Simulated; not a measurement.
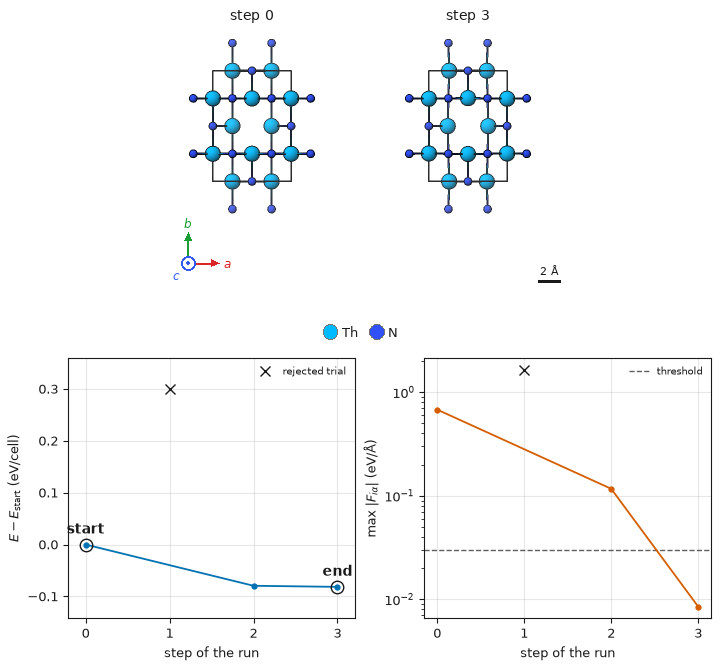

First and last geometry of a relaxation of a defect cell of composition Th4N3 (coarse preliminary run), with the history of the run. A ball-and-stick model of the conventional cell (2 times the calculation's cell), seen along the c axis. Lengths and directions refer to the drawn axes.

Case: one N removed, atoms relaxed.

Theory: DFT PBE, scalar-relativistic, plane waves, PAW.

Input
```yaml
crystal:
  lattice:
    - [0.0, 5.1736875908, 5.1736875908]
    - [5.1736875908, 0.0, 5.1736875908]
    - [2.5868437954, 2.5868437954, 0.0]
  atoms:
    - { symbol: Th, position: [0.25, 0.25, 0.5] }
    - { symbol: Th, position: [0.25, 0.75, 0.5] }
    - { symbol: "N", position: [0.0, 0.5, 0.0] }
    - { symbol: Th, position: [0.75, 0.25, 0.5] }
    - { symbol: "N", position: [0.5, 0.0, 0.0] }
    - { symbol: Th, position: [0.75, 0.75, 0.5] }
    - { symbol: "N", position: [0.5, 0.5, 0.0] }
basis:
  ecutwfc: 420
  ecutrho_ratio: 4
kpoints:
  mp_grid: { grid: [5, 5, 5] }
hamiltonian:
  xc: pbe
scf:
  occupations: { method: gaussian, width: 0.05 }
output:
  forces: true
  stress: true
  eigenvalues: true
relax:
  f_tol: 0.03
  max_steps: 30
```

Run as
```bash
dft run input.yaml --threads 8 --pin off --max-ram 12288MiB --backend cpu --events-out ev --progress --plain --runs-dir out
```

Read the history and describe the run.

Answer. It converged. Over 2 accepted moves (3 points after the start) the energy falls by 81.5 meV per cell of the calculation. Largest force component: 0.68 eV/Å at the start, 0.0085 eV/Å at the end. The line search rejected the trial step at point 1 of the run. The largest moves, 0.069 Å, are those of Th2 and Th4. Th4 goes along +a. N stays in place. The lattice vectors keep their values. Among the contacts that change: Th2–Th4 3.658 → 3.521 Å, Th2–N7 2.587 → 2.539 Å, Th1–N7 2.587 → 2.560 Å. Bond angles that change, for instance: N3–Th4–N5 180.0° → 177.0°, N7–Th4–N7 90.0° → 92.2°.

Limits of the set-up: the cell has an odd number of electrons but was run without spin polarisation; the periodic images lie only 3.7 Å apart, so the values are limited by the cell's size.

The PBE relaxation behind this (7 atoms in its input) needed 7.6 s of wall time on 8 threads (processor not recorded). The program was a development build.
